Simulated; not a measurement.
# Re(0001) / 5.0 Å / 1 layer Pd(111) / 5.0 Å / Re(0001): current against voltage, part 2 of 2

Does scattering inside the middle film matter for Re(0001) / 5.0 Å / 1 layer Pd(111) / 5.0 Å / Re(0001)?

unnamed code; plane-wave DFT, PBE, PAW files; density and current solved under bias between two reservoirs (Landauer), atoms on ideal sites; PAW set soft_1.

So far. Step 2 (With a voltage probe of 25 meV): The biased cycles converged, and the potential of a lead differs from one period to the next by at most 105 meV, more than the few hundredths of an eV wanted.

### 3. Coherent transport alone

The probe is taken away, which leaves coherent transport: elastic scattering and the film's resonances stay, the loss of phase and energy in the film goes, and states bound in the film are filled by rule, by the side they lie on.

input.yaml

```yaml
crystal:
  lattice:
    - [2.7608, 0.0, 0.0]
    - [-1.3804, 2.3909229348, 0.0]
    - [0.0, 0.0, 68.582]
  atoms:
    - { symbol: Re, position: [0.3333333333, 0.6666666667, 0.1020675979] }
    - { symbol: Re, position: [0.6666666667, 0.3333333333, 0.1345702954] }
    - { symbol: Re, position: [0.3333333333, 0.6666666667, 0.1670729929] }
    - { symbol: Re, position: [0.6666666667, 0.3333333333, 0.1995756904] }
    - { symbol: Re, position: [0.3333333333, 0.6666666667, 0.2320783879] }
    - { symbol: Re, position: [0.6666666667, 0.3333333333, 0.2645810854] }
    - { symbol: Re, position: [0.3333333333, 0.6666666667, 0.2970837829] }
    - { symbol: Re, position: [0.6666666667, 0.3333333333, 0.3295864804] }
    - { symbol: Re, position: [0.3333333333, 0.6666666667, 0.3620891779] }
    - { symbol: Re, position: [0.6666666667, 0.3333333333, 0.3945918754] }
    - { symbol: Re, position: [0.3333333333, 0.6666666667, 0.4270945729] }
    - { symbol: Pd, position: [0.6666666667, 0.3333333333, 0.5] }
    - { symbol: Re, position: [0.3333333333, 0.6666666667, 0.5729054271] }
    - { symbol: Re, position: [0.6666666667, 0.3333333333, 0.6054081246] }
    - { symbol: Re, position: [0.3333333333, 0.6666666667, 0.6379108221] }
    - { symbol: Re, position: [0.6666666667, 0.3333333333, 0.6704135196] }
    - { symbol: Re, position: [0.3333333333, 0.6666666667, 0.7029162171] }
    - { symbol: Re, position: [0.6666666667, 0.3333333333, 0.7354189146] }
    - { symbol: Re, position: [0.3333333333, 0.6666666667, 0.7679216121] }
    - { symbol: Re, position: [0.6666666667, 0.3333333333, 0.8004243096] }
    - { symbol: Re, position: [0.3333333333, 0.6666666667, 0.8329270071] }
    - { symbol: Re, position: [0.6666666667, 0.3333333333, 0.8654297046] }
    - { symbol: Re, position: [0.3333333333, 0.6666666667, 0.8979324021] }
kpoints:
  mp_grid: { grid: [8, 8, 1] }
hamiltonian:
  xc: pbe
  pseudopotentials: { kind: paw, paw: { folder: soft_1 } }
scf:
  occupations: { method: fermi_dirac, width: 0.1 }
  max_iter: 80
output:
  current_voltage:
    leads: [[4, 6], [16, 18]]
    bias: [0.5]
    kmesh: [16, 16]
    de: 0.036
    electrode_ends: [10, 12]
  write_potential: true
  write_density: true
  volumetric_format: npy
```

Command:

```sh
> dft run input.yaml --threads 4 --pin off --max-ram 15360MiB --backend cpu --events-out ev --progress --plain --runs-dir out
```

Numbers of over 12 decimals in the logs are rounded to 6 here.

Log:

```text
[...]
Crystal: 23 atoms, lattice volume = 452.700 Å³
Basis set: ecut = 420 eV, 8827 PW (Γ)
Bands: 209, of which v1, the nominal top of the filled ones, is band 174 counted from 1 (173 counted from 0)
Symmetry: 12 space group operations
[...]
k-points: 10 of 64 (time reversal used)
[...]
SCF iter   1: F=—  HF=-246123.608398 eV  |F-HF|=—  |Δ(HF+E_count)|=         —  Δρ=2.08e-1  dr2=7.86e3  ethr=3.10e-3  ⟨swp⟩=7.2  Hψ=8587  notcnv=0
[...]
SCF iter  20: F=-246091.897488 eV  HF=-246091.897488 eV  |F-HF|=8.88e-9  |Δ(HF+E_count)|=   1.83e-8  Δρ=3.33e-7  dr2=9.01e-9  ethr=2.87e-11  ⟨swp⟩=9.8  Hψ=7161  notcnv=0
SCF 1 converged in 20 iterations: F = -246091.897488 eV  dr2 = 9.01e-9
[...]
bias +0 V, iteration  1: dr2 2.54e-1 eV, mean Fermi level 16.6211 eV
bias +0 V, iteration  2: dr2 1.59e-3 eV, mean Fermi level 16.6217 eV
bias +0 V, iteration  3: dr2 6.37e-4 eV, mean Fermi level 16.6223 eV
bias +0 V, iteration  4: dr2 8.61e-5 eV, mean Fermi level 16.6224 eV
bias +0 V, iteration  5: dr2 1.16e-5 eV, mean Fermi level 16.6225 eV
bias +0 V, iteration  6: dr2 1.13e-6 eV, mean Fermi level 16.6226 eV
bias +0 V, iteration  7: dr2 3.42e-8 eV, mean Fermi level 16.6226 eV
bias +0.5 V, iteration  1: dr2 6.90e2 eV, mean Fermi level 16.6442 eV
bias +0.5 V, iteration  2: dr2 5.69e1 eV, mean Fermi level 16.6341 eV
bias +0.5 V, iteration  3: dr2 1.68e0 eV, mean Fermi level 16.6316 eV
bias +0.5 V, iteration  4: dr2 3.14e-2 eV, mean Fermi level 16.6326 eV
bias +0.5 V, iteration  5: dr2 6.86e-4 eV, mean Fermi level 16.6328 eV
bias +0.5 V, iteration  6: dr2 1.01e-4 eV, mean Fermi level 16.6328 eV
bias +0.5 V, iteration  7: dr2 1.91e-5 eV, mean Fermi level 16.6329 eV
bias +0.5 V, iteration  8: dr2 8.94e-7 eV, mean Fermi level 16.6329 eV
bias +0.5 V, iteration  9: dr2 5.01e-8 eV, mean Fermi level 16.6329 eV
transmission: 144 of 1440 steps passed
transmission: 288 of 1440 steps passed
[...]
transmission: 1440 of 1440 steps passed
[...]
SCF converged after 20 iterations
Free energy (F): -246091.897488 eV
[...]
Internal energy: -246091.141162 eV  (E = F + TS)
E sigma→0 (E₀):  -246091.519325 eV
Entropy (-TS):   -0.756327 eV (-32.884 meV/atom)
Fermi energy:    16.614960 eV
[...]
--- Band table (eV; the first three rows and the last of 10) ---
  k-point 0: bands = [... 170 lower, 15.6661, 15.6860, 15.6860, 15.6860, 15.6860, 15.7628, 15.8222, 15.8222, ... 31 higher]
  k-point 1: bands = [... 170 lower, 15.6955, 15.7349, 15.8279, 15.8360, 15.8360, 15.8538, 15.9486, 16.0171, ... 31 higher]
  k-point 2: bands = [... 170 lower, 16.1335, 16.2202, 16.2202, 16.4203, 16.4984, 16.4984, 16.7945, 16.7945, ... 31 higher]
  k-point 9: bands = [... 170 lower, 16.4678, 16.5644, 16.5645, 16.7682, 16.7682, 17.1478, 17.1478, 17.7411, ... 31 higher]
--- Current–voltage curve ---
[...]
electrodes : end at 29.29 and 39.29 Å
  density    : 316 bands, filled at a thermal energy of 1.000e-1 eV; current at 300 K
[...]
At 0 V the conductance is 2.5958e-6 S, 3.9325e13 S/m².
  At 0.5 V, more electrons lie in bound states, which couple to no lead and are filled by their side, than have moved since 0 V: before a thin film that holds them the field can be low. See output.current_voltage.electrode_ends.
```

It took 7.9 min on 4 threads of Arm Neoverse V1, shared host; peak memory 3.5 GiB; 26 min of CPU time.

Numbers from this step:

| Item | Value |
| --- | --- |
| conductance at 0 V | 3.93e13 S/m² |
| conductance at 0 V per cell | 0.03350 G₀ |
| current at 0.5 V | 4.01e-7 A |
| voltage drop at 0.5 V | 0.4914 V |
| I/V at the lowest positive bias, per cell | 0.01035 G₀ |

Cell area 6.601 Å². Table of current through one cell, I by bias:

| bias (V) | current through one cell, I (nA) |
| --- | --- |
| 0.000 | 0 |
| 0.500 | 401 |

Curves for up to five of the biases; the window between the two Fermi levels is ±V/2. The transmission per spin, zone mean by energy, zero at the mean Fermi level; read off at these points:

| energy (eV) | 0 V | 0.5 V |
| --- | --- | --- |
| -0.540 | - | 0.0349 |
| -0.468 | - | 0.0122 |
| -0.396 | - | 0.0234 |
| -0.360 | - | 0.00428 |
| -0.288 | 0.0698 | 0.0211 |
| -0.216 | 0.0510 | 0.0262 |
| -0.144 | 0.0162 | 0.0110 |
| -0.108 | 0.0147 | 0.00513 |
| -0.036 | 0.0585 | 0.0247 |
| 0.000 | 0.0521 | 0.00901 |
| 0.036 | 0.0265 | 0.0135 |
| 0.108 | 0.00591 | 0.00629 |
| 0.144 | 0.0147 | 0.00498 |
| 0.216 | 0.00680 | 0.0221 |
| 0.288 | 0.0354 | 0.00677 |
| 0.360 | - | 0.00377 |
| 0.396 | - | 0.00227 |
| 0.468 | - | 0.00178 |
| 0.540 | - | 0.00426 |

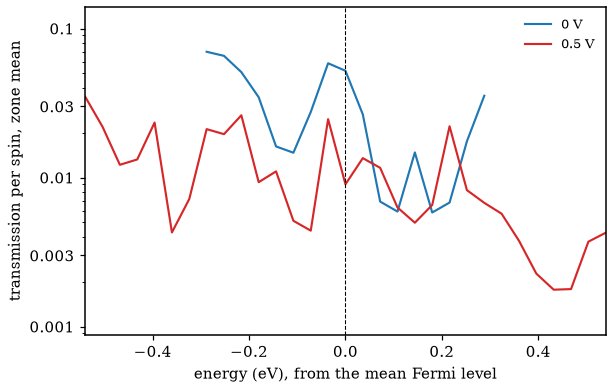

Transmission per spin, zone mean against energy.

Open channels of the leads at 0 V, zone mean against energy, zero at the Fermi level:

| energy (eV) | channels left | channels right |
| --- | --- | --- |
| -0.288 | 1.40 | 1.40 |
| -0.252 | 1.38 | 1.38 |
| -0.216 | 1.47 | 1.47 |
| -0.180 | 1.42 | 1.42 |
| -0.144 | 1.45 | 1.45 |
| -0.108 | 1.33 | 1.33 |
| -0.072 | 1.26 | 1.26 |
| -0.036 | 1.26 | 1.26 |
| 0.000 | 1.23 | 1.23 |
| 0.036 | 1.28 | 1.28 |
| 0.072 | 1.30 | 1.30 |
| 0.108 | 1.21 | 1.21 |
| 0.144 | 1.21 | 1.21 |
| 0.180 | 1.21 | 1.21 |
| 0.216 | 1.22 | 1.22 |
| 0.252 | 1.29 | 1.29 |
| 0.288 | 1.29 | 1.29 |

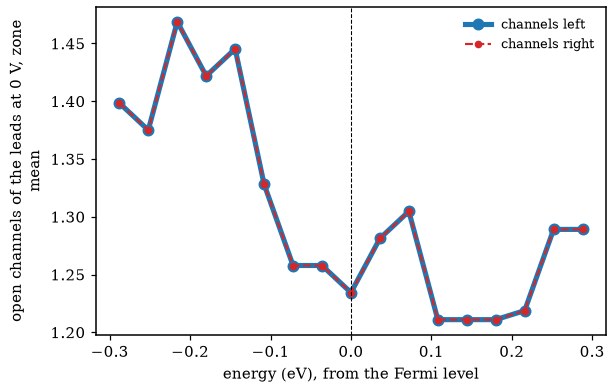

Open channels of the leads at 0 V, zone mean, plotted against energy.

The Hartree potential energy less that at 0 V, planar mean, 0.5 V by z:

| z (Å) | Hartree potential energy less that at 0 V, planar mean, 0.5 V (eV) |
| --- | --- |
| 5 | 0.243 |
| 10 | 0.260 |
| 15 | 0.260 |
| 20 | 0.257 |
| 25 | 0.256 |
| 30 | 0.262 |
| 35 | -0.133 |
| 40 | -0.233 |
| 45 | -0.234 |
| 50 | -0.237 |
| 55 | -0.239 |
| 60 | -0.240 |
| 65 | -0.164 |

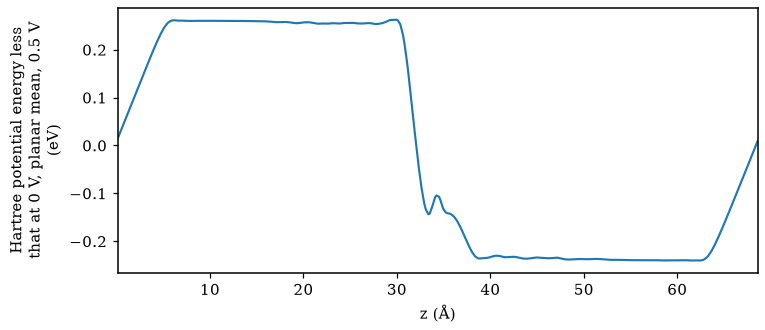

Hartree potential energy less that at 0 V, planar mean, 0.5 V against z.

The conductance at 0 V is 3.9e13 S/m², 2.1 % under the 4.0e13 S/m² of the last finished run.

### 4. Results

| Item | Value |
| --- | --- |
| conductance at 0 V, with the probe | 4.0e13 S/m² |
| current density at 0.5 V, with the probe | 7.40e12 A/m² |
| voltage drop at 0.5 V, with the probe | 0.490 V |

With the voltage probe the junction passes 7.4e12 A/m² at 0.5 V and has a conductance of 4.0e13 S/m² at 0 V. With 0.034 G0 per surface cell the junction is in the tunnelling regime. 98.0 % of the bias falls between the cuts in the two leads at 0.5 V, the rest at the reservoirs. The conductance at 0 V is 2.7 times I/V at 0.5 V: with the probe the transmission lists the coherent part alone, so this isn't traced here. The leads' potential fails to repeat by up to 105 meV, more than the few hundredths of an eV wanted. The program's estimate of what unresolved edges and levels may hide is 0.39 times the current at worst; it passes a fifth at 0.5 V, so those currents, and ratios taken from them, are uncertain by as much. On every other k-point the current with the probe differs by up to 3.3 % (at 0.5 V), a sign, though no proof, that the mesh serves. On every other k-point the current without the probe differs by up to 12 % (at 0.5 V), so the mesh isn't converged. With the voltage probe the current at 0.5 V is 1.22 times that of coherent transport alone; a probe lets electrons enter the film and leave at another wavevector and energy, and it also changes the film's filling under bias. Spin-orbit coupling is left out, which matters for Re. Pd(111) is stretched by 0.37 % in plane to fit Re(0001).

[Logs are printed without paths, hosts, clocks, repeated set-up lines and the standing remarks that a program may print on its own settings, such as how far it seeks lower states.]

[Hosts, paths, dates, database ids (printed as entryN), source tags and the programs' standing remarks are cut or masked in the printed files.]
